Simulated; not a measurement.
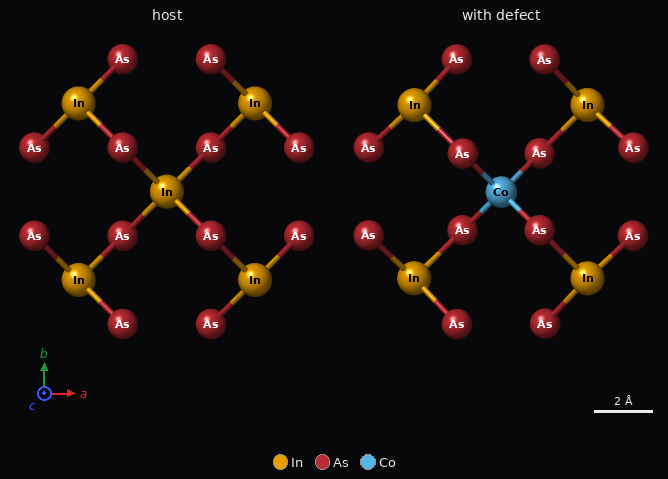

Left: perfect InAs. Right: the same region with one point defect, after relaxing the atoms in a supercell of 64 sites. A ball-and-stick model of the atoms within 5.4 Å of one point, in a slice 5.0 Å thick across the line of sight, seen along the c axis.

Level of theory: DFT, PBEsol, PAW, plane waves. (plane-wave cutoff 420 eV; k-point mesh 1 × 1 × 1; mesh shifted by (0.25, 0.25, 0.25); collinear spin) Fermi-Dirac smearing of 0.01 eV. A uniform background neutralises the charged cell. The axes drawn are those of the host's conventional cell.

Which defect is it?

An indium atom is replaced by cobalt.

The charge state of the cell is +1.

What does the relaxation do around it?

In the host the In atom has 4 As at 2.64 Å; the Co atom ends with 4 As at 2.29 to 2.30 Å. Of the host's atoms, an arsenic atom moves furthest from its site, by 0.37 Å. The cell's net moment is 1.00 μB.

Limits of the set-up: the cell is charged, on a uniform background, and energies carry no finite-size correction.

The PBEsol relaxation behind this (64 atoms in its input) took 24 s on one NVIDIA GB300 GPU, with 8 threads of Arm Neoverse V2. Launch command: `dft run in.yaml --threads 8 --pin off --max-ram 118750MiB --runs-dir r --events-out ev --progress --plain --backend cuda --devices 0,`. The machine was shared with other jobs. The program was a development build.
